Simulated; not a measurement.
**Geometry relaxation of CHF$_{2}$Si**

CHF$_{2}$Si, multiplicity 2, computed with PBE0/def2-SVP, UKS.

Figures and captions count atoms from 1; the log counts them from 0 in places.

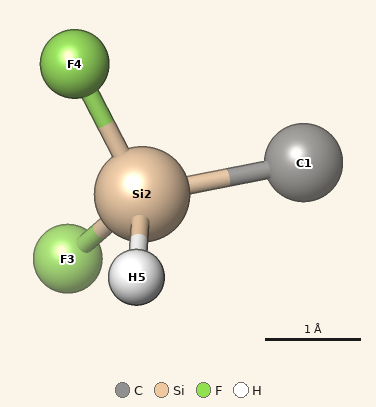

*The input geometry (ball-and-stick view, seen at a tilt; atoms are numbered from 1 in the order of the input).*

### Input
```yaml
crystal:
  periodic: [false, false, false]
  atoms:
    - {symbol: C, position_ang: [0.445300, -1.082600, 0.512900]}
    - {symbol: Si, position_ang: [-0.183000, 0.459200, -0.201300]}
    - {symbol: F, position_ang: [-1.479900, 0.138200, -1.044000]}
    - {symbol: F, position_ang: [0.904100, 1.043400, -1.187100]}
    - {symbol: H, position_ang: [-0.502800, 1.463000, 0.821300]}
basis:
  gaussian: {orbitals: def2-SVP}
hamiltonian: {xc: pbe0}
magnetization: {spin_polarized: true, initial_magnetization: 1}
relax: {}
```

Hardware: 1 thread of Arm Neoverse V2, 24 GiB of memory available, shared host.

Launched with:
```bash
dft run in.yaml --threads 1 --pin off --max-ram 3480MiB --events-out events.jsonl --progress --plain --runs-dir runs
```

### What the program printed
```
The last accepted step is kept in runs//last_step.txt (removed where the run ends without a failure and the disk answers)
Functional definition: PBE0
  name "PBE0"
  parameter a = 0.25
  parameter kappa = 0.804
  parameter beta = 0.06672455060314922
  exchange = (1 - a)*pbe_x(kappa = kappa, mu = beta*pi^2/3) + a*exact_x
  correlation = pbe_c(beta = beta)
658 factors; integrals over basis functions are off by at most 3.3e-4 eV
mean field evaluation 1: about -14341.7025 eV, gradient 2.6e1 eV
mean field evaluation 2: about -14339.5969 eV, gradient 3.8e1 eV
mean field evaluation 4: about -14343.8648 eV, gradient 6.8e-1 eV
mean field evaluation 8: about -14343.8750 eV, gradient 9.0e-2 eV
mean field evaluation 16: about -14344.2025 eV, gradient 1.6e-2 eV
mean field evaluation 32: about -14344.1915 eV, gradient 2.0e-1 eV
mean field evaluation 64: about -14344.2014 eV, gradient 1.4e-6 eV
mean field -14344.20252314 eV, -527.1397198755 hartree, gradient 4.1e-8 eV, S^2 1.437992; 6 other end points of the search recorded, 0 dependent functions left out
the calculation of the forces begins
reference -14344.20254114 eV, -527.1397205372 hartree; 20, 19 occupied and 45, 46 virtual orbitals, 658 factors
relax step   1: F+E_penalty+E_count = -14344.20252314 eV  Δ(F+E_penalty+E_count) = +0.000e0 eV  max|allowed force component| = 1.298e0 eV/Å  Δτ_max = 0.0000 Å  (368 SCF iters, accepted)
these checks for a lower state are left out or cut short: starts, cluster_reference, orbital_swaps, neighbouring_geometries, increment
658 factors; integrals over basis functions are off by at most 3.6e-4 eV
mean field evaluation 96: about -14344.2838 eV, gradient 5.9e-2 eV
mean field -14344.28447044 eV, -527.1427313833 hartree, gradient 1.2e-7 eV, S^2 1.406442; 1 other end points of the search recorded, 0 dependent functions left out
the calculation of the forces begins
reference -14344.28448840 eV, -527.1427320433 hartree; 20, 19 occupied and 45, 46 virtual orbitals, 658 factors
relax step   2: F+E_penalty+E_count = -14344.28447044 eV  Δ(F+E_penalty+E_count) = -8.195e-2 eV  max|allowed force component| = 5.856e-1 eV/Å  Δτ_max = 0.0412 Å  (174 SCF iters, accepted)
these checks for a lower state are left out or cut short: starts, cluster_reference, orbital_swaps, neighbouring_geometries, increment
658 factors; integrals over basis functions are off by at most 3.7e-4 eV
mean field -14344.31283592 eV, -527.1437737955 hartree, gradient 1.7e-6 eV, S^2 1.374422; 1 other end points of the search recorded, 0 dependent functions left out
the calculation of the forces begins
reference -14344.31285376 eV, -527.1437744512 hartree; 20, 19 occupied and 45, 46 virtual orbitals, 658 factors
relax step   3: F+E_penalty+E_count = -14344.31283592 eV  Δ(F+E_penalty+E_count) = -2.837e-2 eV  max|allowed force component| = 2.164e-1 eV/Å  Δτ_max = 0.0473 Å  (119 SCF iters, accepted)
these checks for a lower state are left out or cut short: starts, cluster_reference, orbital_swaps, neighbouring_geometries, increment
658 factors; integrals over basis functions are off by at most 3.7e-4 eV
mean field evaluation 128: about -14344.3133 eV, gradient 6.3e-6 eV
mean field -14344.31332338 eV, -527.1437917096 hartree, gradient 2.2e-7 eV, S^2 1.373767; 1 other end points of the search recorded, 0 dependent functions left out
the calculation of the forces begins
reference -14344.31334124 eV, -527.1437923657 hartree; 20, 19 occupied and 45, 46 virtual orbitals, 658 factors
relax step   4: F+E_penalty+E_count = -14344.31332338 eV  Δ(F+E_penalty+E_count) = -4.875e-4 eV  max|allowed force component| = 1.253e-1 eV/Å  Δτ_max = 0.0027 Å  (149 SCF iters, accepted)
these checks for a lower state are left out or cut short: starts, cluster_reference, orbital_swaps, neighbouring_geometries, increment
658 factors; integrals over basis functions are off by at most 3.7e-4 eV
mean field -14344.31361808 eV, -527.1438025394 hartree, gradient 5.8e-6 eV, S^2 1.372760; 1 other end points of the search recorded, 0 dependent functions left out
the calculation of the forces begins
reference -14344.31363593 eV, -527.1438031953 hartree; 20, 19 occupied and 45, 46 virtual orbitals, 658 factors
relax step   5: F+E_penalty+E_count = -14344.31361808 eV  Δ(F+E_penalty+E_count) = -2.947e-4 eV  max|allowed force component| = 4.285e-2 eV/Å  Δτ_max = 0.0031 Å  (149 SCF iters, accepted)
these checks for a lower state are left out or cut short: starts, cluster_reference, orbital_swaps, neighbouring_geometries, increment
658 factors; integrals over basis functions are off by at most 3.7e-4 eV
mean field evaluation 160: about -14344.3137 eV, gradient 6.7e-5 eV
mean field -14344.31366446 eV, -527.1438042441 hartree, gradient 1.5e-7 eV, S^2 1.372642; 1 other end points of the search recorded, 0 dependent functions left out
the calculation of the forces begins
reference -14344.31368232 eV, -527.1438049001 hartree; 20, 19 occupied and 45, 46 virtual orbitals, 658 factors
relax step   6: F+E_penalty+E_count = -14344.31366446 eV  Δ(F+E_penalty+E_count) = -4.639e-5 eV  max|allowed force component| = 1.697e-2 eV/Å  Δτ_max = 0.0008 Å  (156 SCF iters, accepted)
these checks for a lower state are left out or cut short: starts, cluster_reference, orbital_swaps, neighbouring_geometries, increment
658 factors; integrals over basis functions are off by at most 3.7e-4 eV
mean field evaluation 192: about -14344.3135 eV, gradient 1.1e-7 eV
mean field -14344.31367212 eV, -527.1438045252 hartree, gradient 1.4e-7 eV, S^2 1.372577; 1 other end points of the search recorded, 0 dependent functions left out
the calculation of the forces begins
reference -14344.31368997 eV, -527.1438051813 hartree; 20, 19 occupied and 45, 46 virtual orbitals, 658 factors
relax step   7: F+E_penalty+E_count = -14344.31367212 eV  Δ(F+E_penalty+E_count) = -7.651e-6 eV  max|allowed force component| = 1.543e-3 eV/Å  Δτ_max = 0.0006 Å  (175 SCF iters, accepted)
658 factors; integrals over basis functions are off by at most 3.7e-4 eV
mean field evaluation 224: about -14344.0205 eV, gradient 2.0e0 eV
```

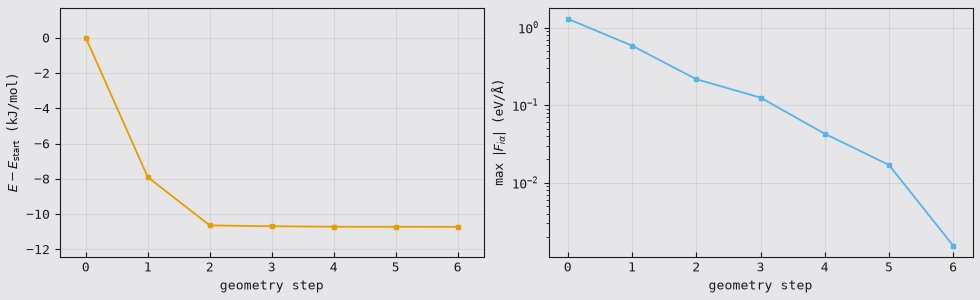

*Progress of the relaxation, step by step (the first geometry is step 0 here and step 1 in the log).*

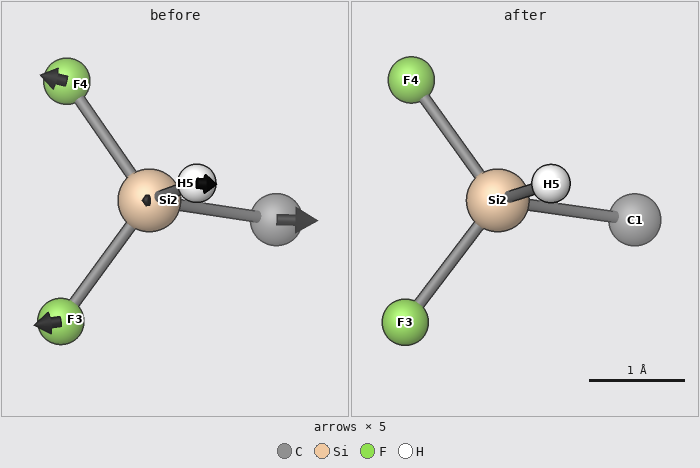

*Before (left) and after (right) the relaxation, at one scale (ball-and-stick view, seen at a tilt). The black arrows give the displacements, magnified 5 times.*

The atom that moves furthest after the best rigid fit is C1 (0.089 Å). Largest moves by element: C 0.089 Å, F 0.060 Å, H 0.045 Å, Si 0.017 Å. Among the contacts that change: C1–Si2 1.812 → 1.888 Å, Si2–F3 1.580 → 1.611 Å, Si2–H5 1.468 → 1.483 Å. Among the angles that change: C1–Si2–H5 112.5° → 108.0°, C1–Si2–F3 108.8° → 111.1°. The energy falls by 10.7 kJ/mol in 6 geometry steps. Largest force component: 1.3 eV/Å at the start, 0.0015 eV/Å at the end. (Atoms are counted from 1 in the order of the input.)

```
mean field -14344.31367212 eV, -527.1438045252 hartree, gradient 1.4e-7 eV, S^2 1.372577; 7 other end points of the search recorded, 0 dependent functions left out
the calculation of the forces begins
reference -14344.31368997 eV, -527.1438051813 hartree; 20, 19 occupied and 45, 46 virtual orbitals, 658 factors
Total energy: -14344.31368997 eV, -527.1438051813 hartree
Atom 0 at     0.462560    -1.115263     0.593998 Å, force    -0.000463     0.001252     0.000254 eV/Å
Atom 1 at    -0.184687     0.460877    -0.218312 Å, force    -0.000021    -0.000143    -0.001334 eV/Å
Atom 2 at    -1.503967     0.162855    -1.092766 Å, force     0.001543     0.000659     0.000610 eV/Å
Atom 3 at     0.900573     1.075881    -1.237121 Å, force    -0.001522    -0.000500     0.000795 eV/Å
Atom 4 at    -0.490779     1.436850     0.856000 Å, force     0.000463    -0.001267    -0.000326 eV/Å
Dipole moment:    -0.047532     0.158616     0.211496 e Å
```

### Trajectory as extended XYZ (Å, eV, eV/Å), 7 frames, from step=1 to step=7
```
5
Properties=species:S:1:pos:R:3:forces:R:3 step=1 energy=-14344.20252
C     0.4453   -1.0826    0.5129    0.5395  -1.2979   0.7773
Si   -0.1830    0.4592   -0.2013   -0.2735   0.8043   0.5805
F    -1.4799    0.1382   -1.0440   -1.0423  -0.1696  -0.7664
F     0.9041    1.0434   -1.1871    0.8083   0.5334  -0.8794
H    -0.5028    1.4630    0.8213   -0.0320   0.1299   0.2881
5
Properties=species:S:1:pos:R:3:forces:R:3 step=2 energy=-14344.28447
C     0.4537   -1.0989    0.5498    0.2448  -0.5856   0.3739
Si   -0.1843    0.4606   -0.2133   -0.1144   0.3673   0.4448
F    -1.4944    0.1474   -1.0646   -0.5246  -0.0706  -0.4243
F     0.9067    1.0591   -1.2087    0.3931   0.2782  -0.4805
H    -0.4979    1.4530    0.8386    0.0011   0.0108   0.0860
5
Properties=species:S:1:pos:R:3:forces:R:3 step=3 energy=-14344.31284
C     0.4631   -1.1167    0.5926    0.0078  -0.0179   0.0175
Si   -0.1847    0.4618   -0.2116   -0.0244   0.0305  -0.2164
F    -1.5013    0.1631   -1.0961    0.0582   0.0069   0.0874
F     0.8981    1.0742   -1.2402   -0.0388  -0.0299   0.0934
H    -0.4915    1.4388    0.8570   -0.0028   0.0103   0.0182
5
Properties=species:S:1:pos:R:3:forces:R:3 step=4 energy=-14344.31332
C     0.4628   -1.1160    0.5935    0.0040  -0.0095   0.0077
Si   -0.1848    0.4617   -0.2143   -0.0153   0.0208  -0.1253
F    -1.5025    0.1630   -1.0950    0.0359   0.0036   0.0540
F     0.8992    1.0749   -1.2392   -0.0235  -0.0189   0.0577
H    -0.4910    1.4375    0.8567   -0.0011   0.0040   0.0059
5
Properties=species:S:1:pos:R:3:forces:R:3 step=5 energy=-14344.31362
C     0.4626   -1.1155    0.5933   -0.0022   0.0057   0.0005
Si   -0.1850    0.4618   -0.2174    0.0106  -0.0346  -0.0428
F    -1.5041    0.1625   -1.0923    0.0093   0.0054   0.0069
F     0.9009    1.0757   -1.2367   -0.0098  -0.0018   0.0081
H    -0.4908    1.4368    0.8549   -0.0079   0.0252   0.0274
5
Properties=species:S:1:pos:R:3:forces:R:3 step=6 energy=-14344.31366
C     0.4627   -1.1156    0.5936   -0.0014   0.0038   0.0004
Si   -0.1848    0.4612   -0.2179    0.0030  -0.0104  -0.0170
F    -1.5040    0.1627   -1.0925    0.0059   0.0026   0.0039
F     0.9008    1.0758   -1.2369   -0.0057  -0.0018   0.0046
H    -0.4909    1.4371    0.8556   -0.0017   0.0059   0.0080
5
Properties=species:S:1:pos:R:3:forces:R:3 step=7 energy=-14344.31367
C     0.4626   -1.1153    0.5940   -0.0005   0.0013   0.0003
Si   -0.1847    0.4609   -0.2183    0.0000  -0.0001  -0.0013
F    -1.5040    0.1629   -1.0928    0.0015   0.0007   0.0006
F     0.9006    1.0759   -1.2371   -0.0015  -0.0005   0.0008
H    -0.4908    1.4368    0.8560    0.0005  -0.0013  -0.0003
```

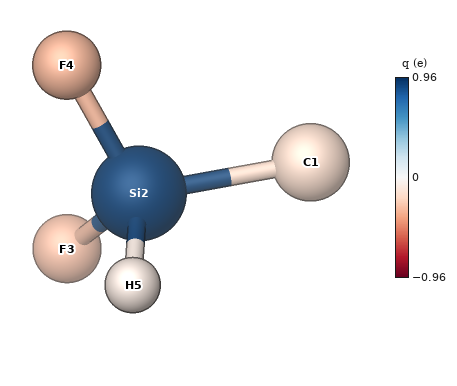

*Mulliken charges, as the colour of each atom (ball-and-stick view, seen at a tilt; atoms are numbered from 1 in the order of the input).*

By element: C −0.18, Si +0.91, F −0.33 and H −0.08 e.

### Summary

| quantity | value |
| --- | --- |
| outcome | converged |
| total energy | −527.143805 hartree |
| basis functions | 65 |
| largest force | 0.002 eV/Å |
| ⟨S²⟩ | 1.373 |
| SCF solution under orbital rotations | stable |
| dipole moment | 1.29 D |
| wall time | 78 s |
| peak memory | 0.17 GiB |

⟨S²⟩ is 1.37 against 0.75 for a pure state: the solution is spin-contaminated.
